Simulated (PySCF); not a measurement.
## Geometry relaxation of CH₅FSi₂

The run: geometry relaxation of CH₅FSi₂. Method and program: PBE0-D3(BJ)/def2-SVP geometry optimisation, gas phase (PySCF 2.14.0).

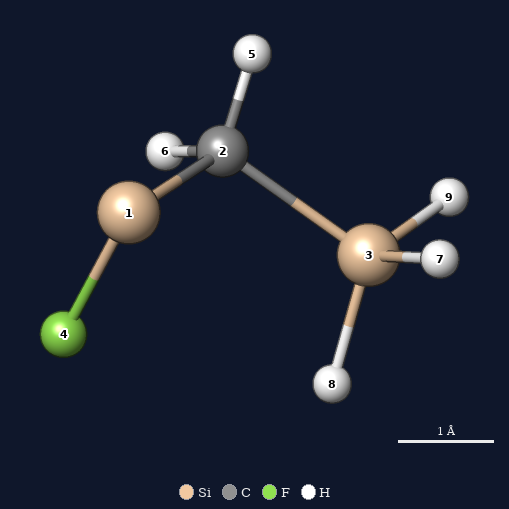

*The input geometry (ball-and-stick view, seen at a tilt; atoms are numbered from 1 in the order of the input).*

## The input
```
{"job": {"xc": "PBE0", "basis": "def2-SVP", "d3": "d3bj", "grid": 2, "kind": "geom", "shake": 0.01}, "charge": 0, "multiplicity": 1}
Si     1.498593    -1.406576    -0.480430
C     -0.026816    -0.747983     0.492044
Si    -0.319623     1.097944     0.089974
F      0.725095    -1.529846    -1.934341
H      0.134896    -0.863141     1.557982
H     -0.931957    -1.297767     0.245305
H      0.975692     1.799638     0.354863
H     -0.652388     1.280811    -1.311174
H     -1.359245     1.643774     0.977228
```

The first line tells a small driver script what to run in PySCF; the rest is the geometry in Å.

Machine: 1 CPU thread, shared host.

Command:
```bash
OMP_NUM_THREADS=1 python <driver script> task.json out
```

## The program's output
```
step   0  E = -719.27411378  max force = 0.014989
step   1  E = -719.27650682  max force = 0.003017
step   2  E = -719.27667376  max force = 0.001759
step   3  E = -719.27671257  max force = 0.000963
step   4  E = -719.27673351  max force = 0.000768
step   5  E = -719.27673992  max force = 0.000343
optimisation converged
```

## Trajectory as extended XYZ (Å, eV, eV/Å), 6 frames, from step=0 to step=5
```
9
Properties=species:S:1:pos:R:3:forces:R:3 step=0 energy=-19572.44556
Si    1.4986   -1.4066   -0.4804   -0.7561   0.1411   0.0281
C    -0.0268   -0.7480    0.4920    0.6959   0.3427  -0.6638
Si   -0.3196    1.0979    0.0900    0.7024  -0.7222   0.7708
F     0.7251   -1.5298   -1.9343    0.2447  -0.0371   0.0617
H     0.1349   -0.8631    1.5580    0.1764   0.1182   0.7117
H    -0.9320   -1.2978    0.2453   -0.4599  -0.3207  -0.3410
H     0.9757    1.7996    0.3549   -0.0295   0.1513  -0.0088
H    -0.6524    1.2808   -1.3112   -0.2660   0.0945  -0.7330
H    -1.3593    1.6438    0.9772   -0.3079   0.2323   0.1744
9
Properties=species:S:1:pos:R:3:forces:R:3 step=1 energy=-19572.51068
Si    1.3697   -1.6238   -0.4086    0.0850  -0.0031   0.1551
C    -0.0681   -0.7510    0.4646    0.0334   0.0633   0.0879
Si   -0.2530    1.1022    0.1156   -0.1041  -0.0980  -0.0408
F     0.8783   -1.4757   -1.9656   -0.1089   0.0387  -0.0754
H     0.0527   -0.8735    1.5577   -0.0023  -0.0486  -0.0717
H    -1.0220   -1.2310    0.1685    0.0330   0.0473  -0.0306
H     1.0296    1.8273    0.3715    0.0323  -0.0307   0.0057
H    -0.6392    1.3056   -1.3103    0.0018   0.0366  -0.0158
H    -1.3050    1.6963    0.9988    0.0297  -0.0055  -0.0145
9
Properties=species:S:1:pos:R:3:forces:R:3 step=2 energy=-19572.51522
Si    1.3769   -1.6110   -0.4039    0.0249   0.0124   0.0310
C    -0.0633   -0.7505    0.4690    0.0075   0.0064   0.0904
Si   -0.2558    1.0957    0.1105   -0.0121  -0.0210  -0.0262
F     0.8506   -1.4579   -1.9517   -0.0316   0.0015  -0.0623
H     0.0547   -0.8811    1.5595   -0.0220  -0.0024  -0.0062
H    -1.0132   -1.2301    0.1640    0.0135  -0.0043  -0.0312
H     1.0326    1.8101    0.3723    0.0133  -0.0010  -0.0035
H    -0.6338    1.3067   -1.3176    0.0022   0.0046   0.0077
H    -1.3056    1.6945    0.9901    0.0043   0.0039   0.0002
9
Properties=species:S:1:pos:R:3:forces:R:3 step=3 energy=-19572.51628
Si    1.3797   -1.6002   -0.4074    0.0042   0.0120  -0.0275
C    -0.0613   -0.7510    0.4746   -0.0073  -0.0198   0.0495
Si   -0.2556    1.0925    0.1103    0.0199   0.0153  -0.0056
F     0.8337   -1.4505   -1.9513   -0.0036  -0.0054   0.0001
H     0.0521   -0.8852    1.5646   -0.0145   0.0071   0.0035
H    -1.0072   -1.2325    0.1610    0.0041  -0.0111  -0.0217
H     1.0357    1.8033    0.3727   -0.0014   0.0035  -0.0064
H    -0.6291    1.3035   -1.3187   -0.0012  -0.0055   0.0039
H    -1.3048    1.6965    0.9864   -0.0002   0.0039   0.0042
9
Properties=species:S:1:pos:R:3:forces:R:3 step=4 energy=-19572.51685
Si    1.3819   -1.5888   -0.4136   -0.0067   0.0098  -0.0395
C    -0.0600   -0.7527    0.4800   -0.0136  -0.0231   0.0065
Si   -0.2533    1.0906    0.1119    0.0202   0.0187   0.0071
F     0.8149   -1.4448   -1.9517    0.0102  -0.0071   0.0289
H     0.0482   -0.8899    1.5697   -0.0041   0.0071   0.0051
H    -1.0016   -1.2364    0.1564    0.0013  -0.0018  -0.0070
H     1.0395    1.8002    0.3719   -0.0047   0.0023  -0.0052
H    -0.6246    1.2982   -1.3178   -0.0038  -0.0069  -0.0006
H    -1.3018    1.7000    0.9853    0.0012   0.0009   0.0047
9
Properties=species:S:1:pos:R:3:forces:R:3 step=5 energy=-19572.51703
Si    1.3826   -1.5835   -0.4176   -0.0036   0.0072  -0.0167
C    -0.0602   -0.7537    0.4815   -0.0081  -0.0154  -0.0085
Si   -0.2512    1.0905    0.1137    0.0081   0.0083   0.0056
F     0.8063   -1.4446   -1.9523    0.0060  -0.0047   0.0176
H     0.0459   -0.8919    1.5713    0.0005   0.0024   0.0021
H    -1.0002   -1.2375    0.1534   -0.0004   0.0046   0.0002
H     1.0424    1.7997    0.3700   -0.0014   0.0005  -0.0035
H    -0.6247    1.2955   -1.3158   -0.0038  -0.0028  -0.0006
H    -1.2977    1.7020    0.9881    0.0028  -0.0001   0.0037
```

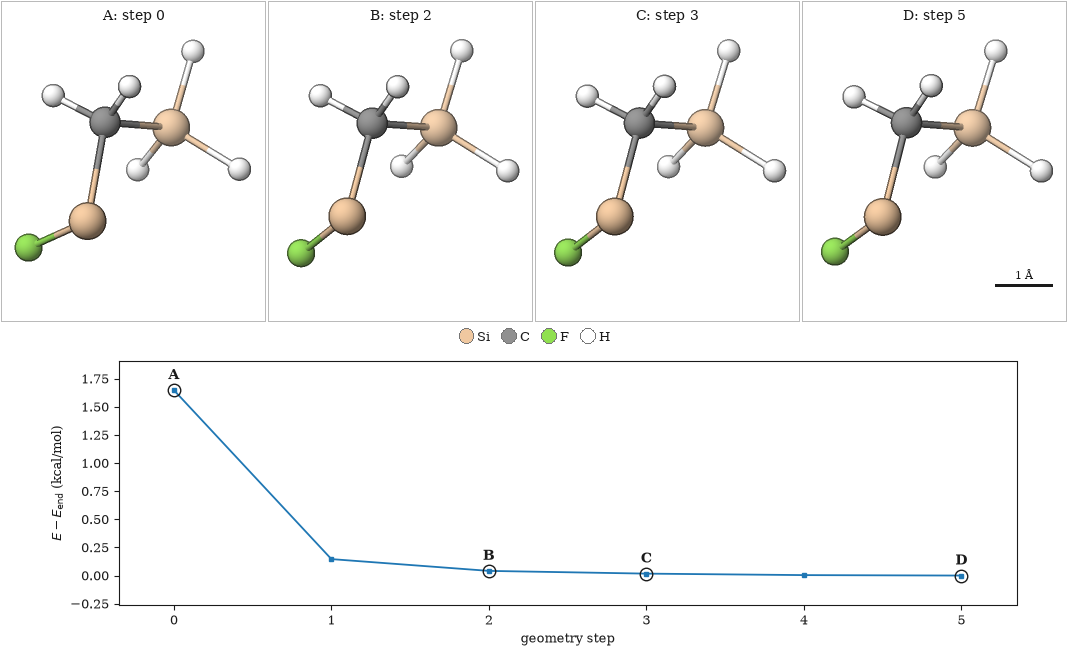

*Frames of the relaxation (ball-and-stick view, seen at a tilt) above the curves, on which the letters mark them (steps are counted from 0).*

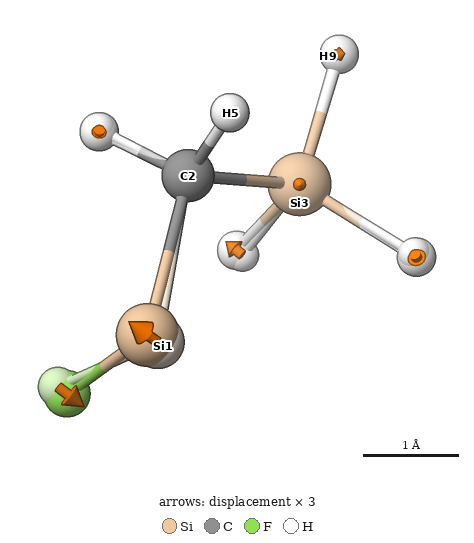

*Start (faint) and end (solid) with the displacements as orange arrows, magnified 3 times (ball-and-stick view, seen at a tilt). The two geometries are laid on each other by the best rigid fit.*

Si1 moves most after the best rigid fit: 0.14 Å. Largest moves by element: Si 0.14 Å, F 0.12 Å, H 0.08 Å, C 0.02 Å. Distances before and after: Si3–H8 1.452 → 1.492 Å, Si1–C2 1.925 → 1.892 Å, Si3–H9 1.472 → 1.495 Å, C2–Si3 1.912 → 1.890 Å. Among the angles that change: Si1–C2–Si3 110.2° → 114.4°, C2–Si3–H7 106.4° → 110.0°, Si1–C2–H6 111.8° → 108.4°. The energy falls by 1.65 kcal/mol in 5 geometry steps. Largest force component: 0.77 eV/Å at the start, 0.018 eV/Å at the end. (Atoms are counted from 1 in the order of the input.)

## Summary

| quantity | value |
| --- | --- |
| outcome | converged |
| total energy | −719.276740 hartree |
| dipole moment | 1.61 D |
| point group | C1 |
| wall time | 19 s |
| peak memory | 0.48 GiB |

Hardware: one thread of Intel Xeon Platinum 8581C. The machine was shared with other jobs.
